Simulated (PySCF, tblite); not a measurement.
# C₄HF₅N₂S: geometry, infrared bands and NMR shifts

Wanted: the infrared bands and NMR shifts of C₄HF₅N₂S (`FC(F)(F)C(F)(F)c1cnsn1`), by calculation.

Computed with tblite 0.8.0 and PySCF 2.14.0, with density-fitted response routines of our own, on a single molecule in the gas phase. Atoms are numbered from 0 throughout.

## Step 1: Starting geometry

13 atoms, charge 0, multiplicity 1; geometry from: force field or distance geometry start.

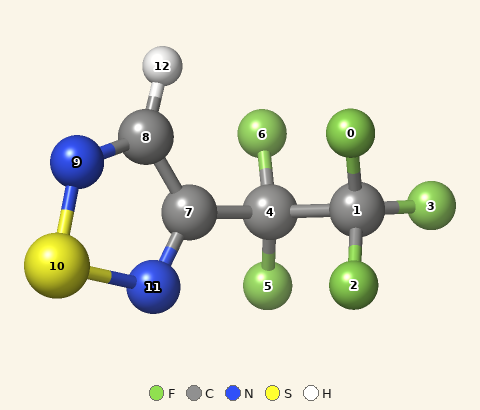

As it starts; fluorine green, carbon grey, nitrogen blue, sulfur yellow, hydrogen white, atoms numbered.

## Step 2: Optimising the geometry with GFN2-xTB

Job settings and geometry (Å):

```
{"job": {"kind": "relax", "xc": "GFN2-xTB", "basis": "xTB"}, "charge": 0, "multiplicity": 1}
F     -1.163000     0.964200     1.434200
C     -1.702000     0.582900     0.198400
F     -1.453500     1.583100    -0.732900
F     -3.014100     0.287000     0.328000
C     -0.838800    -0.574900    -0.260400
F     -1.267200    -1.051800    -1.489400
F     -0.883300    -1.549100     0.699300
C      0.627700    -0.196000    -0.326800
C      1.514700    -0.350400     0.707600
N      2.730100     0.088500     0.297100
S      2.954700     0.653200    -1.187100
N      1.176500     0.305100    -1.412400
H      1.313800    -0.741300     1.726600
```

On the command line:

```console
> OMP_NUM_THREADS=1 python probes_run.py task.json out
```

This one command runs all jobs of the session in turn.

What it wrote:

```text
step      E/eV     max force
  0   -1136.44844    5.607
  1   -1137.27645    3.775
  2   -1137.71097    1.342
  3   -1137.77503    0.503
  4   -1137.79207    0.359
  5   -1137.80917    0.379
  6   -1137.81703    0.275
  7   -1137.82309    0.173
  8   -1137.82557    0.101
  9   -1137.82714    0.099
 10   -1137.82837    0.096
 11   -1137.82979    0.097
 12   -1137.83119    0.090
 13   -1137.83242    0.099
 14   -1137.83338    0.092
 15   -1137.83410    0.065
 16   -1137.83454    0.045
 17   -1137.83478    0.044
 18   -1137.83495    0.034
 19   -1137.83514    0.040
 20   -1137.83536    0.038
 21   -1137.83555    0.029
 22   -1137.83568    0.030
 23   -1137.83578    0.025
 24   -1137.83588    0.029
 25   -1137.83595    0.023
 26   -1137.83600    0.017
 27   -1137.83604    0.018
 28   -1137.83607    0.013
 29   -1137.83609    0.013
 30   -1137.83611    0.012
 31   -1137.83613    0.014
 32   -1137.83615    0.014
 33   -1137.83618    0.015
 34   -1137.83620    0.017
 35   -1137.83623    0.018
 36   -1137.83626    0.018
 37   -1137.83632    0.024
 38   -1137.83643    0.031
 39   -1137.83659    0.037
 40   -1137.83684    0.041
 41   -1137.83713    0.036
 42   -1137.83740    0.036
 43   -1137.83757    0.032
 44   -1137.83767    0.026
 45   -1137.83775    0.023
 46   -1137.83783    0.023
 47   -1137.83787    0.015
 48   -1137.83790    0.013
 49   -1137.83793    0.016
 50   -1137.83800    0.025
 51   -1137.83813    0.041
 52   -1137.83838    0.048
 53   -1137.83879    0.054
 54   -1137.83906    0.069
 55   -1137.83946    0.050
 56   -1137.83975    0.045
 57   -1137.84023    0.049
 58   -1137.84047    0.042
 59   -1137.84081    0.065
 60   -1137.84101    0.040
 61   -1137.84123    0.035
 62   -1137.84143    0.031
 63   -1137.84164    0.028
 64   -1137.84177    0.033
 65   -1137.84196    0.032
 66   -1137.84212    0.037
 67   -1137.84230    0.032
 68   -1137.84243    0.031
 69   -1137.84262    0.023
 70   -1137.84270    0.023
 71   -1137.84280    0.026
 72   -1137.84288    0.033
 73   -1137.84303    0.040
 74   -1137.84323    0.052
 75   -1137.84359    0.049
 76   -1137.84395    0.071
 77   -1137.84427    0.070
 78   -1137.84445    0.148
 79   -1137.84513    0.061
 80   -1137.84572    0.050
 81   -1137.84772    0.184
 82   -1137.84884    0.100
 83   -1137.85110    0.165
 84   -1137.85271    0.111
 85   -1137.85413    0.175
 86   -1137.85407    0.131
 87   -1137.85536    0.090
 88   -1137.85583    0.145
 89   -1137.85645    0.068
 90   -1137.85695    0.059
 91   -1137.85715    0.034
 92   -1137.85728    0.042
 93   -1137.85738    0.028
 94   -1137.85748    0.030
 95   -1137.85754    0.023
 96   -1137.85758    0.020
 97   -1137.85759    0.019
 98   -1137.85761    0.015
 99   -1137.85763    0.018
100   -1137.85766    0.019
101   -1137.85773    0.021
102   -1137.85789    0.031
103   -1137.85821    0.043
104   -1137.85866    0.064
105   -1137.85921    0.060
106   -1137.85901    0.180
107   -1137.85964    0.056
108   -1137.85998    0.025
109   -1137.86011    0.038
110   -1137.86025    0.071
111   -1137.86040    0.058
112   -1137.86066    0.032
113   -1137.86080    0.015
114   -1137.86054    0.113
115   -1137.86090    0.036
116   -1137.86097    0.013
117   -1137.86102    0.031
118   -1137.86106    0.016
119   -1137.86111    0.016
120   -1137.86115    0.007
```

The steps of the relaxation: (not every step is listed)

| step | energy from step 0 (eV) | largest force (eV/Å) |
| --- | --- | --- |
| 0 | 0.0000 | 5.6074 |
| 1 | -0.8280 | 3.7753 |
| 2 | -1.2625 | 1.3420 |
| 3 | -1.3266 | 0.5033 |
| 4 | -1.3436 | 0.3586 |
| 5 | -1.3607 | 0.3786 |
| 6 | -1.3686 | 0.2750 |
| 7 | -1.3747 | 0.1732 |
| 8 | -1.3771 | 0.1008 |
| 18 | -1.3865 | 0.0341 |
| 28 | -1.3876 | 0.0127 |
| 38 | -1.3880 | 0.0312 |
| 48 | -1.3895 | 0.0133 |
| 58 | -1.3920 | 0.0420 |
| 68 | -1.3940 | 0.0315 |
| 78 | -1.3960 | 0.1481 |
| 88 | -1.4074 | 0.1450 |
| 98 | -1.4092 | 0.0150 |
| 108 | -1.4115 | 0.0252 |
| 115 | -1.4125 | 0.0359 |
| 116 | -1.4125 | 0.0126 |
| 117 | -1.4126 | 0.0309 |
| 118 | -1.4126 | 0.0164 |
| 119 | -1.4127 | 0.0156 |
| 120 | -1.4127 | 0.0071 |

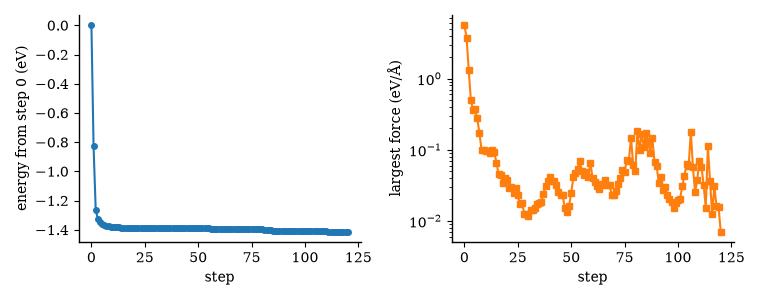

Energy and largest force along the relaxation.

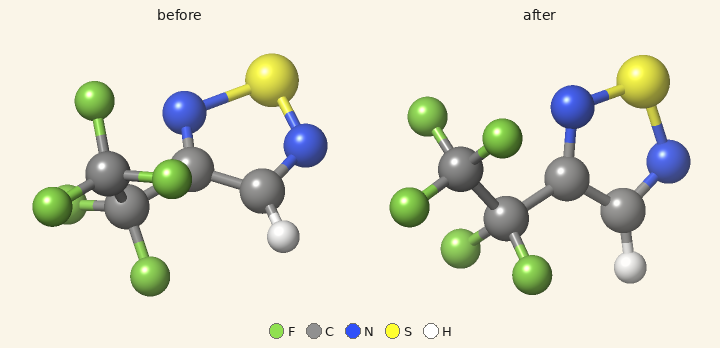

Before and after, at one scale.

Close pairs (by a distance rule), those that changed most:

| bond | before (Å) | after (Å) | change (Å) |
| --- | --- | --- | --- |
| S10–N11 | 1.826 | 1.608 | -0.218 |
| F0–C1 | 1.401 | 1.333 | -0.068 |
| C1–F2 | 1.389 | 1.330 | -0.059 |
| C8–N9 | 1.356 | 1.312 | -0.044 |
| C7–C8 | 1.371 | 1.410 | +0.039 |
| C8–H12 | 1.110 | 1.074 | -0.036 |
| C1–C4 | 1.515 | 1.550 | +0.035 |
| C4–F5 | 1.386 | 1.358 | -0.028 |

The final coordinates are the input of the step that follows.

## Step 3: Harmonic vibrations with GFN2-xTB

Job settings and geometry (Å):

```
{"job": {"kind": "ir", "xc": "GFN2-xTB", "basis": "xTB"}, "charge": 0, "multiplicity": 1}
F     -1.486752     1.695979     0.706448
C     -1.746415     0.683264    -0.119995
F     -1.664965     1.136601    -1.368222
F     -3.006504     0.308342     0.089728
C     -0.765159    -0.493055     0.118009
F     -1.086342    -1.492449    -0.744131
F     -0.997282    -0.993865     1.357709
C      0.667046    -0.091790    -0.032188
C      1.784457    -0.889170     0.290173
N      2.915507    -0.271486     0.045975
S      2.608402     1.200098    -0.545528
N      1.004206     1.093246    -0.506193
H      1.769412    -1.885230     0.690489
```

What it wrote:

```text
mode    cm-1     km/mol
  1       8.7      0.21
  2      57.0      0.06
  3      90.1      0.11
  4     121.9      1.96
  5     178.7      3.22
  6     214.0      6.96
  7     305.0      4.56
  8     317.9      2.88
  9     333.3      0.13
 10     354.5      7.44
 11     418.9     12.55
 12     481.2     17.40
 13     503.7     19.69
 14     535.1     12.85
 15     581.7     26.09
 16     667.6     39.42
 17     673.5      1.80
 18     699.1      9.66
 19     794.5     54.99
 20     837.6      5.65
 21     882.6    147.43
 22     892.4     48.95
 23     998.5     39.05
 24    1036.9    153.60
 25    1091.3    208.83
 26    1113.3    212.77
 27    1117.6    301.40
 28    1155.2     22.82
 29    1192.5     92.18
 30    1342.6      8.95
 31    1391.7     20.50
 32    1482.3     42.73
 33    3154.1      0.20
```

The strongest bands and the atoms that carry them (share of the mass-weighted mode):

| cm⁻¹ | km/mol | atoms |
| --- | --- | --- |
| 794 | 55.0 | N9 47 %, S10 27 %, N11 12 % |
| 883 | 147.4 | C4 30 %, N9 17 %, C7 15 %, C8 11 % |
| 892 | 49.0 | N11 67 %, N9 12 %, S10 11 % |
| 1037 | 153.6 | C4 74 %, F5 13 %, F6 11 % |
| 1091 | 208.8 | H12 34 %, C1 20 %, C4 17 % |
| 1113 | 212.8 | C1 62 %, H12 13 %, F3 11 % |
| 1118 | 301.4 | C1 73 %, F2 16 % |
| 1192 | 92.2 | C1 53 %, C4 31 % |

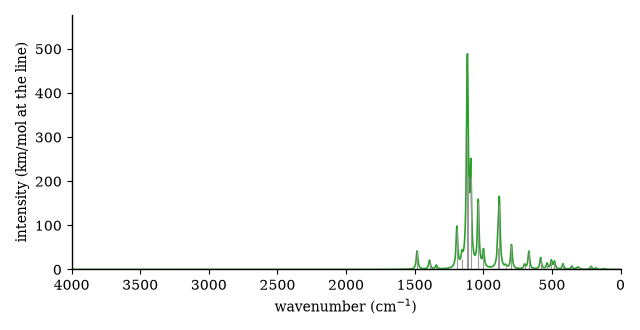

The infrared spectrum from these modes, unscaled. Lines are broadened to a width of 14 cm⁻¹ (Lorentzian).

## Step 4: Chemical shifts: PBE0/pcSseg-1

Same as in step 3 but for these lines:

```diff
@@ -1,2 +1,2 @@
-{"job": {"kind": "ir", "xc": "GFN2-xTB", "basis": "xTB"}, "charge": 0, "multiplicity": 1}
+{"job": {"kind": "nmr", "xc": "PBE0", "basis": "pcSseg-1"}, "charge": 0, "multiplicity": 1}
 F     -1.486752     1.695979     0.706448
```

Method: GIAO PBE0/pcSseg-1 NMR shielding, non-relativistic, gas phase.

What it wrote:

```text
coarse grid: 14144 points
cycle   1  E = -1158.6064972063  dE =  2.562e+00  |g| = 1.147e+00  |ddm| = 3.861e+00
cycle   2  E = -1158.3053977516  dE =  3.011e-01  |g| = 1.842e+00  |ddm| = 1.736e+00
cycle   3  E = -1158.8268390301  dE = -5.214e-01  |g| = 1.187e-01  |ddm| = 1.081e+00
cycle   4  E = -1158.8267014498  dE =  1.376e-04  |g| = 1.180e-01  |ddm| = 2.043e-01
cycle   5  E = -1158.8298844691  dE = -3.183e-03  |g| = 2.542e-02  |ddm| = 1.139e-01
cycle   6  E = -1158.8299931274  dE = -1.087e-04  |g| = 1.014e-02  |ddm| = 2.432e-02
cycle   7  E = -1158.8300152164  dE = -2.209e-05  |g| = 2.367e-03  |ddm| = 1.086e-02
cycle   8  E = -1158.8300164521  dE = -1.236e-06  |g| = 8.582e-04  |ddm| = 2.850e-03
final grid: 141960 points
cycle   9  E = -1158.9305548705  dE = -5.338e-05  |g| = 9.821e-03  |ddm| = 3.579e-02
cycle  10  E = -1158.9305252319  dE =  2.964e-05  |g| = 1.565e-02  |ddm| = 2.027e-02
cycle  11  E = -1158.9305742708  dE = -4.904e-05  |g| = 1.008e-03  |ddm| = 1.316e-02
cycle  12  E = -1158.9305743990  dE = -1.283e-07  |g| = 7.085e-04  |ddm| = 1.468e-03
cycle  13  E = -1158.9305745120  dE = -1.130e-07  |g| = 1.736e-04  |ddm| = 6.467e-04
cycle  14  E = -1158.9305745173  dE = -5.224e-09  |g| = 7.876e-05  |ddm| = 1.877e-04
cycle  15  E = -1158.9305745185  dE = -1.275e-09  |g| = 1.907e-05  |ddm| = 7.825e-05
cycle  16  E = -1158.9305745186  dE = -8.004e-11  |g| = 5.410e-06  |ddm| = 2.030e-05
converged SCF energy = -1158.9305745186

GIAO shielding tensors (ppm)
atom      isotropic    diamagn.    paramagn.     s11        s22        s33       span
  0 F      260.179     472.904    -212.724    186.122    261.500    332.916    146.793
  1 C       58.096     241.449    -183.354     48.050     59.766     66.470     18.420
  2 F      258.354     472.154    -213.800    183.742    260.755    330.565    146.824
  3 F      271.901     468.148    -196.247    196.597    265.228    353.878    157.281
  4 C       69.930     236.557    -166.626     53.973     76.125     79.693     25.720
  5 F      286.943     473.046    -186.103    191.759    322.837    346.234    154.475
  6 F      295.892     473.387    -177.496    203.546    333.075    351.053    147.508
  7 C       29.352     257.908    -228.556    -38.192     18.512    107.737    145.929
  8 C       33.973     250.322    -216.349    -43.140     16.269    128.791    171.932
  9 N     -139.209     330.813    -470.022   -427.663   -198.805    208.841    636.503
 10 S      -11.181    1057.834   -1069.015   -168.845     58.443     76.858    245.702
 11 N     -138.125     325.873    -463.998   -435.273   -193.854    214.753    650.026
 12 H       22.596      29.454      -6.858     19.019     22.295     26.476      7.457
```

Run time: 67 s. Hardware: 1 thread of Arm Neoverse N1, shared host; peak memory 0.94 GiB.

Shifts follow as δ = σ(reference) − σ, with reference shieldings (ppm) from runs at the same level and on the same kind of geometry: ¹H TMS 31.72, ¹³C TMS 186.9, ¹⁹F CFCl3 170.9, ¹⁵N NH3 267.7, ³³S CS2 504. The references are single molecules in the gas phase, so shifts against H2O, NH3 or PH3 are not on the usual liquid scales. Atoms listed in one row are averaged.

| atoms | environment | σ (ppm) | δ (ppm) | δ scaled to CDCl3 |
| --- | --- | --- | --- | --- |
| C7 | substituted aromatic carbon next to a ring nitrogen | 29.4 | 157.6 | 151.9 |
| C8 | aromatic CH next to a ring nitrogen | 34.0 | 153.0 | 147.4 |
| C1 | CF3 carbon | 58.1 | 128.8 | 123.8 |
| C4 | fully substituted sp3 carbon bonded to 2 F, on an aromatic ring | 69.9 | 117.0 | 112.3 |
| H12 | hydrogen on an aromatic CH next to a ring nitrogen | 22.60 | 9.12 | 8.70 |
| F0, F2, F3 | fluorine of a CF3 group | 263.5 | -92.5 | – |
| F5, F6 | fluorine of a CF2 group | 291.4 | -120.5 | – |
| N9 | pyridine-type nitrogen of an azole | -139.2 | 406.9 | – |
| N11 | pyridine-type nitrogen of an azole | -138.1 | 405.9 | – |
| S10 | aromatic ring sulfur | -11 | 515 | – |

The scaled column applies a straight-line fit of computed shieldings to shifts measured in CDCl3, with any fitted terms for Cl, Br or S neighbours, and one for carbons that bear F (root-mean-square error 0.16 ppm for H, 1.9 ppm for C).

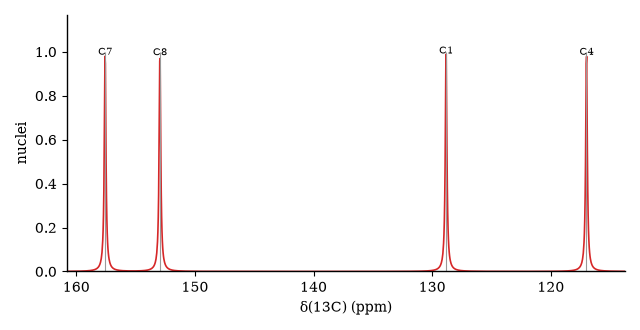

¹³C lines at the computed shifts, without couplings. Lines are broadened to a width of 0.16 ppm (Lorentzian).

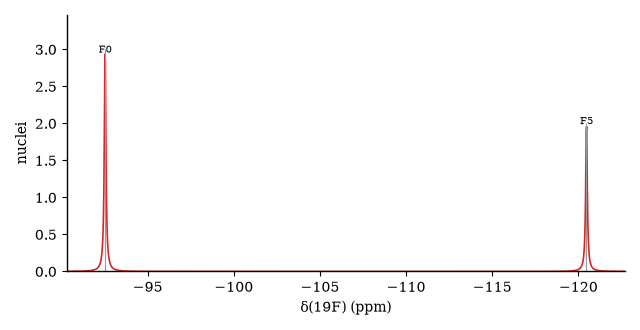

¹⁹F lines at the computed shifts, without couplings. Lines are broadened to a width of 0.11 ppm (Lorentzian).

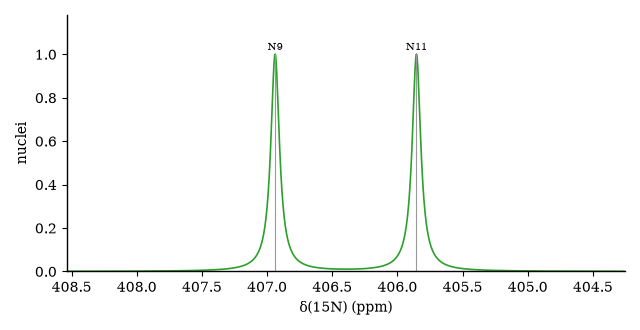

¹⁵N lines at the computed shifts, without couplings. Lines are broadened to a width of 0.08 ppm (Lorentzian).

The run also stored atomic charges by several schemes (e):

| atoms | Mulliken | IAO | Hirshfeld | ESP fit |
| --- | --- | --- | --- | --- |
| F0, F2, F3 | -0.25 | -0.26 | -0.08 | -0.16 |
| C1 | 0.86 | 0.79 | 0.24 | 0.53 |
| C4 | 0.47 | 0.52 | 0.16 | 0.04 |
| F5, F6 | -0.28 | -0.28 | -0.09 | -0.13 |
| C7 | -0.01 | 0.02 | 0.01 | 0.40 |
| C8 | 0.21 | -0.06 | 0.01 | 0.03 |
| N9 | -0.45 | -0.44 | -0.18 | -0.39 |
| S10 | 0.58 | 0.74 | 0.29 | 0.41 |
| N11 | -0.47 | -0.44 | -0.18 | -0.41 |

ESP fit charges:

F0 -0.18; C1 0.53; F2 -0.17; F3 -0.14; C4 0.04; F5 -0.13; F6 -0.14; C7 0.40; C8 0.03; N9 -0.39; S10 0.41; N11 -0.41; H12 0.15

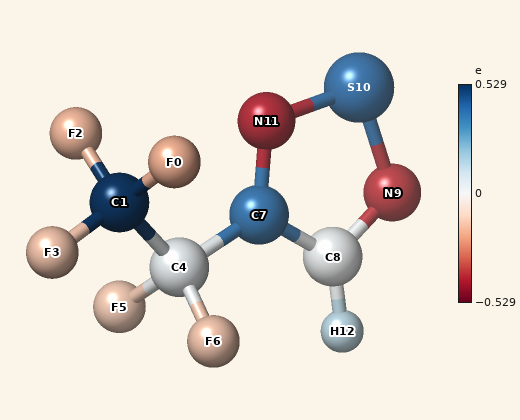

ESP fit charges, as colours on the atoms.

Mayer bond orders: F0–C1 1.01, C1–F2 1.01, C1–F3 1.02, C1–C4 0.95, C4–F5 0.95, C4–F6 0.95, C4–C7 0.86, C7–C8 1.22, C8–N9 1.56, N9–S10 1.24, S10–N11 1.25, N11–C7 1.55.

Ring of atoms C7, C8, N9, S10, N11: NICS(0) -14.6, NICS(1) -13.5, NICS(1)zz -34.0 ppm.

## Step 5: Summary of results

| quantity | value |
| --- | --- |
| strongest single infrared mode (GFN2-xTB) | 1118 cm⁻¹, 301 km/mol |
| zero-point energy (GFN2-xTB) | 35.8 kcal/mol |
| ¹³C shifts against TMS (PBE0/pcSseg-1) | 157.6, 153.0, 128.8, 117.0 ppm |
| ¹H shifts against TMS (PBE0/pcSseg-1) | 9.12 ppm |
| ¹⁹F shifts against CFCl3 (PBE0/pcSseg-1) | -92.5, -120.5 ppm |
| ¹⁵N shifts against NH3 (PBE0/pcSseg-1) | 406.9, 405.9 ppm |
| ³³S shifts against CS2 (PBE0/pcSseg-1) | 515 ppm |

The optimisation took 120 steps and gained 1.413 eV; among the bonded pairs, S10–N11 changed most, from 1.826 to 1.608 Å. All 33 modes are real, so the xTB geometry is a minimum. The strongest single mode, at 1118 cm⁻¹, moves mainly C1. Unscaled tight-binding wavenumbers are off by several per cent, some by more. Its intensities can rank the bands wrongly. NICS(1)zz of -34 ppm above the planar ring from C7 marks a diatropic (aromatic) ring current.
